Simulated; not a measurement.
# Stretching a chain: linear Co chain

Runs of a linear Co chain, by PBEsol; each point is a run of its own.

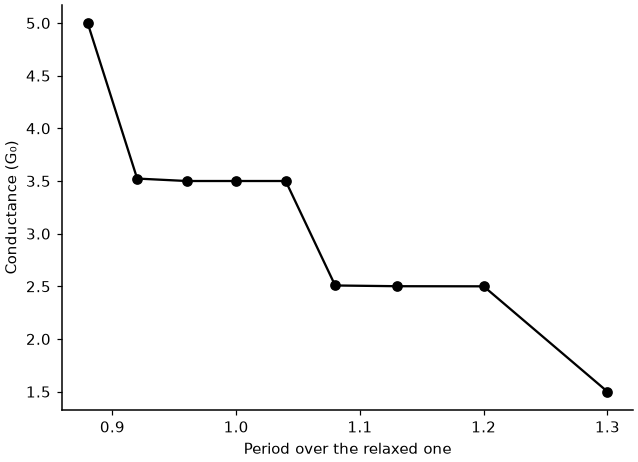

At the relaxed period the conductance is 3.50 G₀; squeezed to 0.88 of it the chain has 5.00 and drawn out to 1.30 it has 1.50. The sizes of the chain's magnetic moments add up to 1.1 μB a cell at 0.88 and 2.4 at 1.3. They change most between 0.88 and 0.92, from 1.1 to 2.1 μB, where the conductance goes from 5.00 to 3.52 G₀; runs started from other moments may change elsewhere. The atoms stay evenly spaced along the axis here, where a real chain might bend, pair up or break. The values count the open channels of a perfect chain, without contacts. Thermal smearing or an odd number of channels over both spins keeps some of them from being whole numbers.

Values given without a source come from calculations.

Measured cost of this study's runs, whether or not they are used above (SCF and transmission, PBEsol, spin-polarised, Co, 1 atom, cutoff 420 eV), all on 4 threads of Arm Neoverse V1, shared host:

| k-mesh | wall time |
| --- | --- |
| 1×1×43 | 24 s |
| 1×1×41 | 21 s |
| 1×1×40 | 20 s |
| 1×1×38 | 19 s |
| 1×1×37 | 20 s |
| 1×1×35 | 32 s |
| 1×1×34 | 30 s |
| 1×1×32 | 35 s |
| 1×1×29 | 63 s |
